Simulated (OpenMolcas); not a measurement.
## Run report: AlCl3, excited-state calculation (part 1 of 4)

System: AlCl3, SMILES Cl[Al](Cl)Cl.
Method: CASPT2/6-31G (OpenMolcas 26.06).

The geometry comes from this level: PBE0-D4/def2-TZVP.

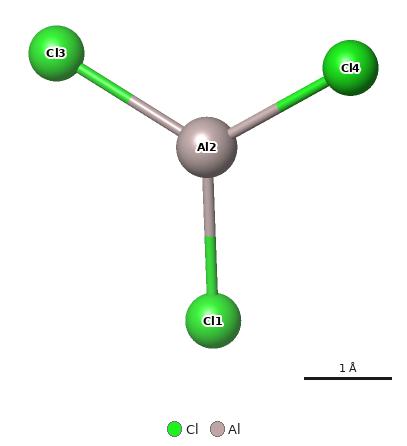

Figure 1. The input geometry (ball-and-stick view, seen at a tilt; atoms are numbered from 1 in the order of the input). Sticks mark near contacts.

The input
```
>>> EXPORT MOLCAS_PRINT=2

&GATEWAY
  Coord=coord.xyz
  Basis=6-31G
  Group=NoSym

&SEWARD

&RASSCF
  FileOrb=$CurrDir/step2.RasOrb
  Spin=1
  Nactel=4 0 0
  Inactive=30
  Ras2=4
  CIRoot=4 4 1
  OrbListing=Nothing

&CASPT2
  Multistate=all
  IPEA=0
  Imaginary=0.2
```

File coord.xyz
```
4

Cl    -1.135050    -0.108440     1.726210
Al     0.000010     0.000000    -0.000020
Cl     1.741960    -1.104030    -0.163630
Cl    -0.606920     1.212480    -1.562570
```

Run on 1 thread of Intel Xeon (Granite Rapids), 64 GiB of memory available, shared host.

Command:
```bash
export MOLCAS_MEM=1860
pymolcas step3.inp > step3.log
```

Log
```
--- Start Module: gateway ---

                                              &GATEWAY

                       available to each process: 1.9 GB of memory, 1 thread

++    Symmetry information:
      ---------------------

                    Character Table for C1

                             E
                    a        1  x, y, xy, Rz, z, xz, Ry, yz, Rx, I
--

++    Basis set information:
      ----------------------

      Basis set label: CL.6-31G.........

      Electronic valence basis set:
      ------------------
      Associated Effective Charge  17.000000 au
      Associated Actual Charge     17.000000 au
      Nuclear Model: Point charge

      Shell  nPrim  nBasis  Cartesian Spherical Contaminant
         s      16       4        X
         p      10       3        X

      Basis set label: AL.6-31G.........

      Electronic valence basis set:
      ------------------
      Associated Effective Charge  13.000000 au
      Associated Actual Charge     13.000000 au
      Nuclear Model: Point charge

      Shell  nPrim  nBasis  Cartesian Spherical Contaminant
         s      16       4        X
         p      10       3        X

      Basis set label: CL.6-31G.........

      Electronic valence basis set:
      ------------------
      Associated Effective Charge  17.000000 au
      Associated Actual Charge     17.000000 au
      Nuclear Model: Point charge

      Shell  nPrim  nBasis  Cartesian Spherical Contaminant
         s      16       4        X
         p      10       3        X
--

++    Molecular structure info:
      -------------------------

                    ************************************************
                    **** Cartesian Coordinates / bohr, angstrom ****
                    ************************************************

     Center  Label                x              y              z                     x              y              z
        1      CL1             -2.144934      -0.204922       3.262064             -1.135050      -0.108440       1.726210
        2      AL2              0.000019       0.000000      -0.000038              0.000010       0.000000      -0.000020
        3      CL3              3.291827      -2.086314      -0.309216              1.741960      -1.104030      -0.163630
        4      CL4             -1.146913       2.291255      -2.952829             -0.606920       1.212480      -1.562570

                    ***************************************
                    *    InterNuclear Distances / bohr    *
                    ***************************************

               1 CL1           2 AL2           3 CL3           4 CL4
    1 CL1      0.000000
    2 AL2      3.909491        0.000000
    3 CL3      6.771414        3.909514        0.000000
    4 CL4      6.771399        3.909511        6.771574        0.000000

                    *******************************************
                    *    InterNuclear Distances / angstrom    *
                    *******************************************

               1 CL1           2 AL2           3 CL3           4 CL4
    1 CL1      0.000000
    2 AL2      2.068814        0.000000
    3 CL3      3.583278        2.068826        0.000000
    4 CL4      3.583270        2.068824        3.583363        0.000000
--

            Nuclear Potential Energy            297.62398919 au

--- Stop Module: gateway /rc=_RC_ALL_IS_WELL_ ---

--- Start Module: seward ---

                                              &SEWARD

                       available to each process: 1.9 GB of memory, 1 thread

               SEWARD will generate:
                  Multipole Moment integrals up to order  2
                  Kinetic Energy integrals
                  Nuclear Attraction integrals (point charge)
                  One-Electron Hamiltonian integrals
                  Velocity integrals
                  Orbital angular momentum around ( -0.0000   0.0000  -0.0000 )
                  Velocity quadrupole around ( -0.0000   0.0000  -0.0000 )
                  Two-Electron Repulsion integrals

                   Integrals are discarded if absolute value <: 1.00E-14
                   Integral cutoff threshold is set to       <: 1.00E-16

            Nuclear Potential Energy            297.62398919 au

      Basis set specifications :
      Symmetry species         a
      Basis functions           52

--- Stop Module: seward /rc=_RC_ALL_IS_WELL_ ---

--- Start Module: rasscf ---

                                              &RASSCF

                       available to each process: 1.9 GB of memory, 1 thread

      Header of the ONEINT file:
      --------------------------

      OrdInt status: non-squared

      Cartesian coordinates in angstrom:
      -----------------------------------------------------
      No.  Label        X            Y            Z
      -----------------------------------------------------
       1   CL1       -1.13505000  -0.10844000   1.72621000
       2   AL2        0.00001000   0.00000000  -0.00002000
       3   CL3        1.74196000  -1.10403000  -0.16363000
       4   CL4       -0.60692000   1.21248000  -1.56257000
      -----------------------------------------------------
      Nuclear repulsion energy =  297.62398919

++    Wave function specifications:
      -----------------------------

      Number of closed shell electrons          60
      Number of electrons in active shells       4
      Max number of holes in RAS1 space          0
      Max nr of electrons in RAS3 space          0
      Number of inactive orbitals               30
      Number of active orbitals                  4
      Number of secondary orbitals              18
      Spin quantum number                      0.0
      State symmetry                             1
--

++    Orbital specifications:
      -----------------------

      Symmetry species                           1
                                                 a
      Frozen orbitals                            0
      Inactive orbitals                         30
      Active orbitals                            4
      RAS1 orbitals                              0
      RAS2 orbitals                              4
      RAS3 orbitals                              0
      Secondary orbitals                        18
      Deleted orbitals                           0
      Number of basis functions                 52
--

++    CI expansion specifications:
      ----------------------------

      Number of CSFs                            20
      Number of spin combinations               21
      Number of determinants                    36
      Number of root(s) required                 4
      Root chosen for geometry opt.              4
      CI roots used                              1     2     3     4
      weights                                0.250 0.250 0.250 0.250
      highest root included in the CI            4
      max. size of the explicit Hamiltonian     20
--

++    Optimization specifications:
      ----------------------------

      RASSCF algorithm: Conventional
      Maximum number of macro iterations       200
      Maximum number of SX iterations          100
      Threshold for RASSCF energy            1.000E-08
      Threshold for max MO rotation          1.000E-01
      Threshold for max BLB element          1.000E-04
      Level shift parameter                  5.000E-01
      Make Quasi-Newton update
--

      The MO-coefficients are taken from the file:
      step2.RasOrb
      Title: RASSCF average (pseudo-natural) orbitals

      Total molecular charge    0.00

      ************************************************************************************************************************
      *                                            Wave function control section                                             *
      ************************************************************************************************************************

                                         RASSCF iterations: Energy and convergence statistics
                                         ----------------------------------------------------

          iter iter root      energy       change     param      element    value   shift minimum  type update hh:mm:ss
 Nr of preliminary CI iterations:   1
      Total energies have been shifted. Add                -1000.00 au
        1   1    3    0  -620.25444799    0.00E+00  -1.16E-05   28  36 1  6.07E-06   0.43   0.00    SX    NO    0:00:00
        2   1    3    0  -620.25444799   -3.16E-10  -8.21E-06   28  36 1  3.67E-06   0.43   0.00    SX    NO    0:00:00
        3   1    3    0  -620.25444799   -1.15E-10  -5.75E-06   28  36 1  2.18E-06   0.43   0.00    SX    NO    0:00:00
        4   1    3    0  -620.25444799   -5.55E-11   4.16E-06   33  37 1 -1.59E-06   0.43   0.00    SX    NO    0:00:00
      Convergence after  4 iterations
        5   1    3    0  -620.25444799   -2.86E-11   4.16E-06   33  37 1 -1.23E-06   0.43   0.00    SX    NO    0:00:00

      ************************************************************************************************************************
                                                      Wave function printout:
                       occupation of active orbitals, and spin coupling of open shells (u,d: Spin up or down)
      ************************************************************************************************************************

      Note: transformation to natural orbitals
      has been made, which may change the order of the CSFs.

      printout of CI-coefficients larger than  0.05 for root  1
      energy=   -1620.439548
      conf/sym  1111     Coeff  Weight
             1  2200   0.98671 0.97360
             5  u20d  -0.15883 0.02523

      printout of CI-coefficients larger than  0.05 for root  2
      energy=   -1620.195503
      conf/sym  1111     Coeff  Weight
             2  2ud0   0.99827 0.99654

      printout of CI-coefficients larger than  0.05 for root  3
      energy=   -1620.191669
      conf/sym  1111     Coeff  Weight
             3  2u0d   0.99767 0.99534
            11  ud02   0.06729 0.00453

      printout of CI-coefficients larger than  0.05 for root  4
      energy=   -1620.191072
      conf/sym  1111     Coeff  Weight
             4  u2d0  -0.99723 0.99446
            13  02ud  -0.07416 0.00550

      Natural orbitals and occupation numbers for root  1
      sym 1:   1.995899   1.999876   0.000249   0.003976

      Natural orbitals and occupation numbers for root  2
      sym 1:   1.999145   1.000002   0.999998   0.000855

      Natural orbitals and occupation numbers for root  3
      sym 1:   1.999845   1.000000   0.000264   0.999892

      Natural orbitals and occupation numbers for root  4
      sym 1:   1.000038   1.999929   0.999997   0.000036

      ************************************************************************************************************************
      *                                                    Final results                                                     *
      ************************************************************************************************************************

++    Final optimization conditions:
      ------------------------------

      Average CI energy                           -1620.25444799
      RASSCF energy for state  4                  -1620.19107216
      Super-CI energy                                -0.00000000
      RASSCF energy change                           -0.00000000
      Max change in MO coefficients              -8.802E-06
      Max non-diagonal density matrix element     4.155E-06
      Maximum BLB matrix element                 -1.231E-06
      (orbital pair  33,  37 in symmetry   1)
      Norm of electronic gradient            6.945E-02
--

      Final state energy(ies):
      ------------------------

::    RASSCF root number  1 Total energy:  -1620.43954768
::    RASSCF root number  2 Total energy:  -1620.19550345
::    RASSCF root number  3 Total energy:  -1620.19166868
::    RASSCF root number  4 Total energy:  -1620.19107216
      Von Neumann Entropy (Root   1) =  0.02250

      Mulliken population analysis for root number:  1
      -----------------------------------------------

++    Molecular charges:
      ------------------

      Mulliken charges per centre
      ---------------------------

                CL1     AL2     CL3     CL4
      Total   17.4734 11.7987 17.3639 17.3639

      N-E     -0.4734  1.2013 -0.3639 -0.3639

      Total electronic charge=   64.000000

      Total            charge=   -0.000000
--

      Expectation values of various properties for root number:  1
      -----------------------------------------------------------

++    Molecular properties:
      ---------------------

      Charge (e):
                      =   -0.0000
      Dipole Moment (debye):
      Origin of the operator (angstrom)=   -0.0000    0.0000   -0.0000
                   X=  4.5732E-01               Y=  4.3628E-02               Z= -6.9555E-01           Total=  8.3357E-01
      Quadrupole Moment (debye*angstrom):
      Origin of the operator (angstrom)=   -0.0000    0.0000   -0.0000
                  XX= -5.7316E+01              XY=  5.1345E+00              XZ=  3.3034E+00              YY= -5.2825E+01
                  YZ=  3.9431E+00              ZZ= -5.9429E+01
      In traceless form (debye*angstrom)
                  XX= -1.1888E+00              XY=  7.7018E+00              XZ=  4.9550E+00              YY=  5.5479E+00
                  YZ=  5.9146E+00              ZZ= -4.3590E+00
--

      Von Neumann Entropy (Root   2) =  1.00540

      Mulliken population analysis for root number:  2
      -----------------------------------------------

++    Molecular charges:
      ------------------

      Mulliken charges per centre
      ---------------------------

                CL1     AL2     CL3     CL4
      Total   16.5854 12.7349 17.3399 17.3398

      N-E      0.4146  0.2651 -0.3399 -0.3398

      Total electronic charge=   64.000000

      Total            charge=   -0.000000
--

      Expectation values of various properties for root number:  2
      -----------------------------------------------------------

++    Molecular properties:
      ---------------------
```

Run time: the OpenMolcas run behind this (4 atoms in its input) took 2.6 s of wall time on one thread of Intel Xeon 6975P-C (Granite Rapids). The machine was shared with other jobs, which can slow a run.
